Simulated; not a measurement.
# Band-structure calculation of CsPbBr3

CsPbBr3 (5 atoms in the cell), computed with DFT, PBE, plane waves, PAW, no spin polarisation.

The structure was built on a prototype by a generator; it need not be a known phase. The geometry comes from this level: r2SCAN (a point of a series of strains). It belongs to a series of runs on one base structure; here: epitaxial_xy strain +2.0%. Figures and captions count atoms from 1; the log counts them from 0 in places.

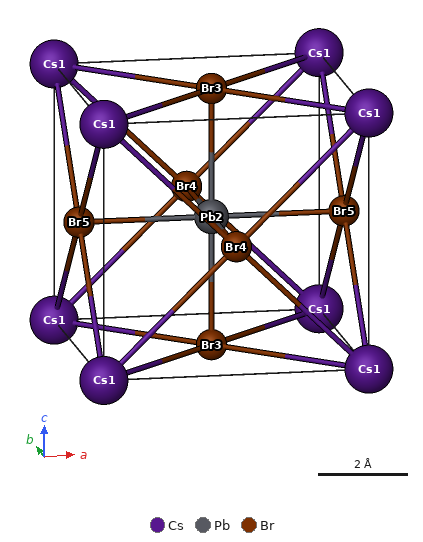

The structure as given in the input (ball-and-stick view of the cell of the calculation, seen slightly off an axis; atoms are numbered from 1 in the order of the input). An atom can appear more than once, as a periodic image.

## The input
```yaml
crystal:
  lattice:
    - [6.0618205459, 0.0, 0.0]
    - [0.0, 6.0618205459, 0.0]
    - [0.0, 0.0, 5.9137967805]
  atoms:
    - { symbol: Cs, position: [0.0, 0.0, 0.0] }
    - { symbol: Pb, position: [0.5, 0.5, 0.5] }
    - { symbol: Br, position: [0.5, 0.5, 0.0] }
    - { symbol: Br, position: [0.5, 0.0, 0.5] }
    - { symbol: Br, position: [0.0, 0.5, 0.5] }
kpoints:
  mp_grid: { grid: [4, 4, 4] }
  band_path:
    path: [[0.0, 0.0, 0.0], [0.0, 0.5, 0.0], [0.5, 0.5, 0.0], [0.5, 0.5, 0.5]]
    npoints: 1
hamiltonian:
  xc: pbe
scf:
  occupations: { method: fermi_dirac, width: 0.02 }
  n_extra_bands: 5
output:
  forces: true
  stress: true
  eigenvalues: true
  write_density: true
  write_potential: true
  elf: true
  volumetric_format: npy
```

Hardware: 2 threads of AMD EPYC (Zen 3), 264 GiB of memory available, shared host.

Launch command:
```bash
dft run input.yaml --threads 2 --pin off --max-ram 18432MiB --backend cpu --events-out ev --progress --plain --runs-dir out
```

## Output
```
scf.n_extra_bands = 5 over 22 filled bands (N_el = 44.0): the run solves 27 bands
Engine: dft, x86_64-unknown-linux-gnu
Pseudopotentials: kind: paw
Pseudopotential: Cs, paw, valence charge 9, recommended cutoff 420 eV (normal), Cs.paw
Pseudopotential: Pb, paw, valence charge 14, recommended cutoff 420 eV (normal), Pb.paw
Pseudopotential: Br, paw, valence charge 7, recommended cutoff 420 eV (normal), Br.paw
Functional definition: PBE
  parameter kappa = 0.804
  parameter beta = 0.06672455060314922
  exchange = pbe_x(kappa = kappa, mu = beta*pi^2/3)
  correlation = pbe_c(beta = beta)
Crystal: 5 atoms, lattice volume = 217.306 Å³
Basis set: ecut = 420 eV, 4255 PW (Γ), exchange–correlation on 90×90×80 points (8 copies of the dense FFT grid, shifted against one another)
Bands: 27, of which v1, the nominal top of the filled ones, is band 22 counted from 1 (21 counted from 0)
Symmetry: 16 space group operations
Space group: P4/mmm (ITA 123), of the structure as read, at distance tolerance 6.0e-5 Å
k-points: 18 of 64
Non-local potential: Cs, projectors of the file, l = 0: 3, l = 1: 2, l = 2: 2, l = 3: 2
Non-local potential: Pb, projectors of the file, l = 0: 2, l = 1: 2, l = 2: 2, l = 3: 2
Non-local potential: Br, projectors of the file, l = 0: 2, l = 1: 2, l = 2: 2
PAW form: soft (Blöchl's): semilocal exchange-correlation on the pseudo side does not see the compensation charge
PAW one-centre angular grid: Cs, 194 points (default); XC on 64 Gauss nodes
PAW one-centre angular grid: Pb, 590 points (default); XC on 64 Gauss nodes
PAW one-centre angular grid: Br, 110 points (default); XC on 64 Gauss nodes
Initial density: superposition of atomic densities (neutral atoms: chi_scale 0, normalization atom), corrected by the library's trained network
Initial wavefunctions: pseudopotential atomic-orbital guess
Functional: x = pbe(κ = 0.804, μ = 0.2195149727645171), c = pbe(β = 0.06672455060314922)
SCF iter   1: F=—  HF=-25933.242652 eV  |F-HF|=—  |Δ(HF+E_count)|=         —  Δρ=5.63e-4  dr2=1.06e-3  ethr=1.77e-3  ⟨swp⟩=9.2  Hψ=2679  notcnv=0
preconditioner: auto → Resta (q_TF=auto, 2.091 Å⁻¹)  ε∞=2.7  [insulator: Δε(μ)=1.749 eV  Ē_g=12.602 eV  σ=0.020 eV  W_gap=1.00  n_scr=30 (ndim 8)  ℏωp=16.3 eV  f_vac=0.068  D(μ)=0.00/eV (n_scr^D=0)  ε∞_Penn≈2.7]
SCF iter   2: F=—  HF=-25933.241891 eV  |F-HF|=—  |Δ(HF+E_count)|=   7.61e-4  Δρ=2.48e-4  dr2=1.83e-4  ethr=2.40e-6  ⟨swp⟩=3.1  Hψ=1382  notcnv=0  defer=17
SCF iter   3: F=—  HF=-25933.241983 eV  |F-HF|=—  |Δ(HF+E_count)|=   9.27e-5  Δρ=8.80e-5  dr2=1.91e-5  ethr=4.16e-7  ⟨swp⟩=2.0  Hψ=844  notcnv=0  defer=17
SCF iter   4: F=—  HF=-25933.241981 eV  |F-HF|=—  |Δ(HF+E_count)|=   2.16e-6  Δρ=3.49e-5  dr2=4.11e-6  ethr=4.34e-8  ⟨swp⟩=2.1  Hψ=718  notcnv=0  defer=17
SCF iter   5: F=—  HF=-25933.241989 eV  |F-HF|=—  |Δ(HF+E_count)|=   7.90e-6  Δρ=6.02e-6  dr2=1.47e-7  ethr=9.35e-9  ⟨swp⟩=2.0  Hψ=786  notcnv=0  defer=17
SCF iter   6: F=-25933.241989 eV  HF=-25933.241989 eV  |F-HF|=8.41e-9  |Δ(HF+E_count)|=   2.87e-7  Δρ=1.07e-6  dr2=3.55e-9  ethr=2.27e-10  ⟨swp⟩=14.7  Hψ=4016  notcnv=0
SCF 1 converged in 6 iterations: F = -25933.241989 eV  dr2 = 3.55e-9
  greatest PAW one-centre occupation: 0.982 electrons in one spin orbital (limit 2), on the Pb atom at site 1 (counted from 0), in its partial waves of l = 2
```

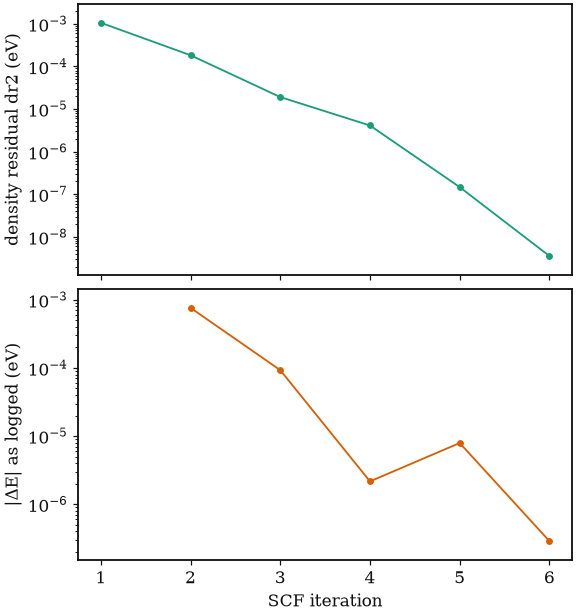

Convergence of the self-consistent field: density residual dr2 and size of the energy change against the SCF iteration. The residual falls at every step.

```
NSCF: frozen V_eff on 4 k-points
SCF converged after 6 iterations
Free energy (F): -25933.241989 eV
Harris-Foulkes:  -25933.241989 eV  (|F-HF|=8.41e-9)
Internal energy: -25933.241989 eV  (E = F + TS)
E sigma→0 (E₀):  -25933.241989 eV
Fermi energy:    3.733473 eV
--- Per-component energies (eV) ---
  E_band       = -265.865164
  E_kinetic    = 827.379455
  E_local      = -2739.917699  (includes V_loc(G=0)·N_el)
  E_nonlocal   = 590.753017
  E_hartree    = 1005.171717
  E_xc         = -1188.733841
  E_vxc        = -569.328491  (∫ρ·V_xc dr)
  E_paw        = -22209.237069  (= ΣΔE_a)
  E_vpaw       = -385.095042  (= ΣTr[D̂ρ^β])
  E_aug_tail   = 0.000046  (compensation charges beyond the density's cutoff)
  E_ewald      = -2218.657615
  E_smearing   = -0.000000  (= −TS)
  E_closure    = -0.000000  (closes the sum)
  Σ components = -25933.241989   (vs F -25933.241989, Δ=0.00e0)
--- Forces (eV/Å), atoms counted from 1 ---
  atom   1  Cs     0.00000000    -0.00000000     0.00000000
  atom   2  Pb     0.00000000     0.00000000     0.00000000
  atom   3  Br     0.00000000     0.00000000     0.00000000
  atom   4  Br     0.00000000    -0.00000000     0.00000000
  atom   5  Br     0.00000000     0.00000000     0.00000000
  max |Σ_I F_I| component: 1.34e-28 eV/Å
--- Stress (GPa, compression-positive) ---
       -0.298006       0.000000       0.000000
        0.000000      -0.298006       0.000000
        0.000000       0.000000       0.633484
  P = ⅓ Tr σ = 0.0125 GPa (0.125 kbar)
--- Band table (eV; the first three rows and the last of 18) ---
  k-point 0: bands = ["-18.3261", "-13.7886", "-13.7660", "-13.6756", "-13.6698", "-13.6698", "-11.3765", "-10.8211", "-10.8015", "-5.1103", "-5.1103", "-5.1059", "-3.9422", "-0.9706", "-0.8052", "-0.8052", "1.1509", "1.1509", "1.1895", "1.2531", "1.2531", "1.2560", "6.1787", "7.3645", "7.4150", "8.0653", "8.1481"]
  k-point 1: bands = ["-18.3257", "-13.7660", "-13.7616", "-13.6756", "-13.6702", "-13.6702", "-11.3180", "-10.9244", "-10.8007", "-5.1057", "-5.1057", "-5.1054", "-4.3539", "-0.7508", "-0.7508", "-0.0278", "1.0714", "1.0714", "1.1276", "1.2091", "1.2091", "1.2485", "6.7049", "7.3355", "7.7385", "7.8385", "8.1061"]
  k-point 2: bands = ["-18.3253", "-13.7659", "-13.7340", "-13.6756", "-13.6707", "-13.6707", "-11.1598", "-11.1284", "-10.7999", "-5.1049", "-5.1011", "-5.1011", "-4.6491", "-0.6914", "-0.6914", "0.6225", "0.9792", "0.9792", "1.0685", "1.1743", "1.1743", "1.7559", "5.6109", "7.6158", "8.0084", "8.0084", "8.1936"]
  k-point 17: bands = ["-18.3243", "-13.7141", "-13.7094", "-13.6767", "-13.6712", "-13.6712", "-11.1261", "-11.0171", "-11.0171", "-5.5829", "-5.1370", "-5.1321", "-5.1321", "0.4899", "0.4899", "0.5587", "0.9846", "1.0011", "1.5788", "1.5954", "1.5954", "2.8738", "4.6070", "4.6070", "4.7595", "7.6719", "8.3222"]
```

## File bands.tsv
```
# k_distance	band_0	band_1	band_2	band_3	band_4	band_5	band_6	band_7	band_8	band_9	band_10	band_11	band_12	band_13	band_14	band_15	band_16	band_17	band_18	band_19	band_20	band_21	band_22	band_23	band_24	band_25	band_26
# fermi_ev = 3.733473
# lock_threshold_ev = 1e-6
# [0, 0, 0] at k_distance = 0.000000
# [0, 0.5, 0] at k_distance = 0.518259
# [0.5, 0.5, 0] at k_distance = 1.036518
# [0.5, 0.5, 0.5] at k_distance = 1.567749
# levels_relative_to = fermi_ev
# free_energy_ev = -25933.241989
# largest_residual_norms_ev = 7.390e-4 5.328e-4 6.941e-4 6.234e-4 4.415e-4 6.500e-4 1.186e-3 1.229e-3 1.233e-3 2.012e-3 1.292e-3 9.058e-4 1.142e-3 1.024e-3 2.731e-3 6.893e-4 2.453e-3 1.978e-3 1.840e-3 2.155e-3 1.634e-3 1.643e-3 7.581e-4 1.198e-3 1.508e-3 1.593e-3 1.344e-3
0.000000	-22.059561	-17.522050	-17.499481	-17.409096	-17.403273	-17.403273	-15.109983	-14.554579	-14.535011	-8.843769	-8.843769	-8.839382	-7.675650	-4.704098	-4.538648	-4.538648	-2.582574	-2.582574	-2.543946	-2.480398	-2.480398	-2.477446	2.445227	3.631074	3.681523	4.331861	4.414585
0.518259	-22.058961	-17.518556	-17.467325	-17.409650	-17.403836	-17.403260	-14.963195	-14.753187	-14.547650	-8.836765	-8.836265	-8.831750	-8.235701	-4.628728	-4.457593	-3.184849	-2.687181	-2.679550	-2.670534	-2.575247	-2.553366	-2.106408	1.808886	3.796264	4.327418	4.436154	4.523203
1.036518	-22.058435	-17.505849	-17.442896	-17.410205	-17.403829	-17.403829	-14.806423	-14.754144	-14.754144	-8.849004	-8.849004	-8.825697	-8.728968	-4.522716	-3.337708	-2.907007	-2.907007	-2.738843	-2.728650	-2.728650	-2.166427	-1.537674	1.408413	1.408413	4.318822	4.581217	4.858426
1.567749	-22.057792	-17.447619	-17.442865	-17.410202	-17.404687	-17.404687	-14.859563	-14.750536	-14.750536	-9.316380	-8.870512	-8.865537	-8.865537	-3.243566	-3.243565	-3.174733	-2.748914	-2.732417	-2.154630	-2.138115	-2.138115	-0.859624	0.873492	0.873492	1.026056	3.938424	4.588680
```

## File v_z.tsv
```
# z_ang	v_es[eV]	v_tot[eV]
# format = dft-planar-average/11
# xc	pbe
# density_cutoff_ev	1680
# datasets	Cs=:simpson_from_first_knot:soft	Pb=:simpson_from_first_knot:soft	Br=:simpson_from_first_knot:soft
# lattice	6.061820546	0.000000000	0.000000000
# lattice	0.000000000	6.061820546	0.000000000
# lattice	0.000000000	0.000000000	5.913796781
# sites	5
# site	55	0.000000000	0.000000000	0.000000000
# site	82	3.030910273	3.030910273	2.956898390
# site	35	3.030910273	3.030910273	0.000000000
# site	35	3.030910273	0.000000000	2.956898390
# site	35	0.000000000	3.030910273	2.956898390
0.000000	-7.688077e-1	-9.409185e0
0.147845	-5.689375e-1	-9.067757e0
0.295690	2.690405e-2	-8.109448e0
0.443535	1.002774e0	-6.652724e0
0.591380	2.278278e0	-4.862508e0
0.739225	3.647424e0	-3.000006e0
0.887070	4.833469e0	-1.347626e0
1.034914	5.694336e0	-6.470336e-2
1.182759	6.249709e0	8.102379e-1
1.330604	6.540721e0	1.260822e0
1.478449	6.626279e0	1.273952e0
1.626294	6.521504e0	9.608968e-1
1.774139	6.202807e0	2.394647e-1
1.921984	5.589522e0	-1.001716e0
2.069829	4.408824e0	-2.906410e0
2.217674	2.419168e0	-5.657141e0
2.365519	-8.287109e-2	-8.925218e0
2.513364	-2.462409e0	-1.212454e1
2.661209	-4.263541e0	-1.470583e1
2.809053	-5.339697e0	-1.634571e1
2.956898	-5.693950e0	-1.690106e1
3.104743	-5.339697e0	-1.634571e1
3.252588	-4.263541e0	-1.470583e1
3.400433	-2.462409e0	-1.212454e1
3.548278	-8.287109e-2	-8.925218e0
3.696123	2.419168e0	-5.657141e0
3.843968	4.408824e0	-2.906410e0
3.991813	5.589522e0	-1.001716e0
4.139658	6.202807e0	2.394647e-1
4.287503	6.521504e0	9.608968e-1
4.435348	6.626279e0	1.273952e0
4.583193	6.540721e0	1.260822e0
4.731037	6.249709e0	8.102379e-1
4.878882	5.694336e0	-6.470336e-2
5.026727	4.833469e0	-1.347626e0
5.174572	3.647424e0	-3.000006e0
5.322417	2.278278e0	-4.862508e0
5.470262	1.002774e0	-6.652724e0
5.618107	2.690405e-2	-8.109448e0
5.765952	-5.689375e-1	-9.067757e0
```

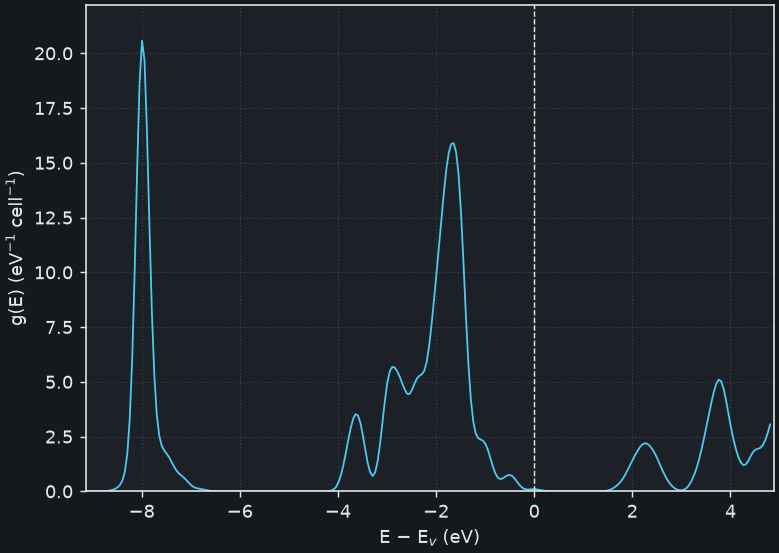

Density of states (the curve is built from the levels of the k mesh with Gaussians 0.3 eV wide, which also blur the band edges), with energies from the valence-band top. There is a gap of 1.73 eV on the k-point mesh. Small ripples come from the finite k-point mesh.

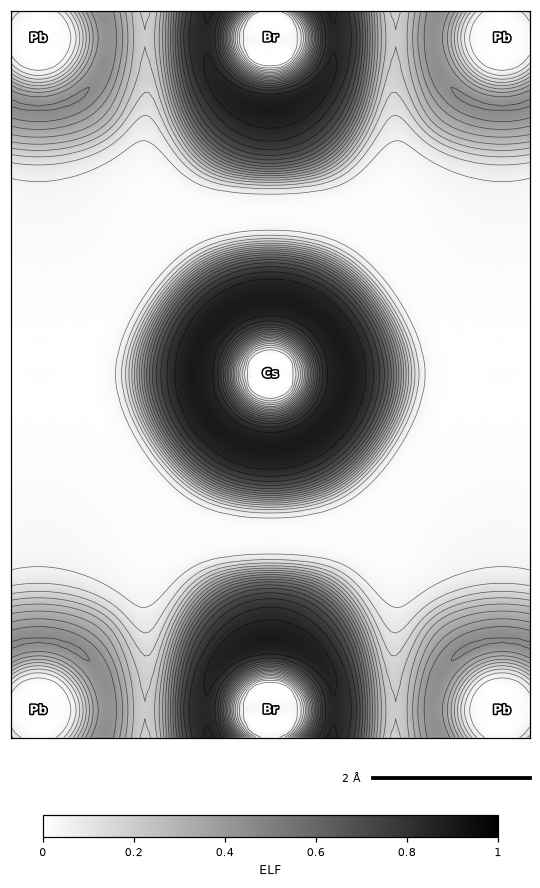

Electron localisation function on the (110) plane of the conventional cell. Pb–Br (2.96 Å): the ELF peaks at about 0.85 in the valence shell of Br, 0.8 Å from its nucleus, and drops to about 0.20 between the two atoms. The strong features right at Cs lie inside the PAW spheres (semicore, d or f shells) and say nothing about bonding. In a PAW calculation such maps are meaningful between the atoms, not at the nuclei.

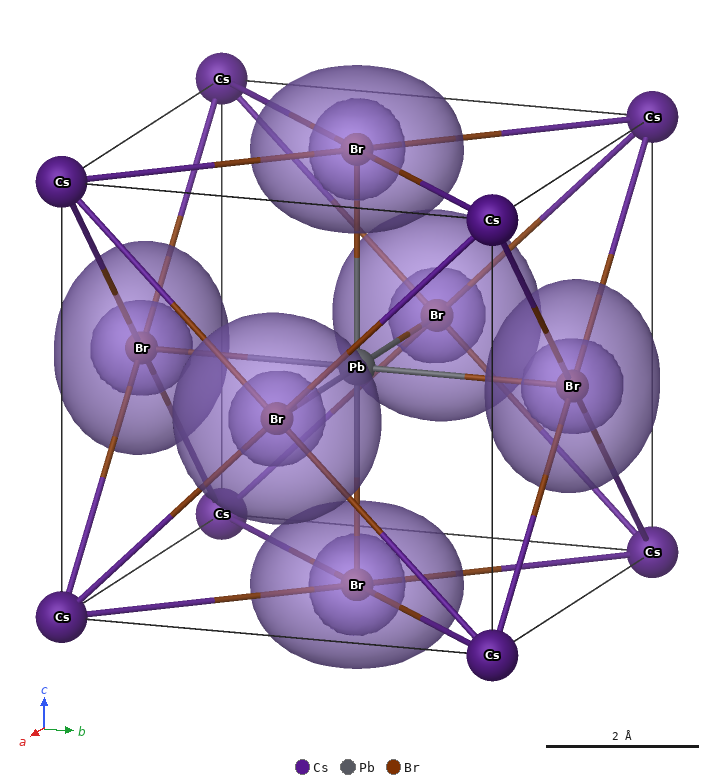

Isosurface of the electron localisation function at 0.75 (purple), seen slightly off an axis. Core shells and regions of very low density are left out. Sticks mark near contacts. The outline is the cell set on symmetry axes. Along the contacts the grid gives the following. Pb–Br (2.96 Å): the ELF peaks at about 0.85 in the valence shell of Br, 0.8 Å from its nucleus, and drops to about 0.20 between the two atoms. Cs–Br (4.23 Å): the ELF is about 0 at the midpoint, as expected for ionic bonding with no shared pair.

## Key numbers

| quantity | value |
| --- | --- |
| outcome | converged |
| space group (tolerance 0.01 Å) | P4/mmm (123) |
| electrons treated | 44 |
| free energy | −25933.2420 eV |
| Fermi energy | 3.733 eV |
| gap on the k-point mesh | 1.73 eV |
| pressure | 0.01 GPa |
| largest force (length of the vector) | under 0.001 eV/Å |
| wall time | 3 s (CPU time 5.6 s) |
| peak memory | 0.65 GiB |

## Remarks

Spin–orbit coupling is left out, which matters for Pb.
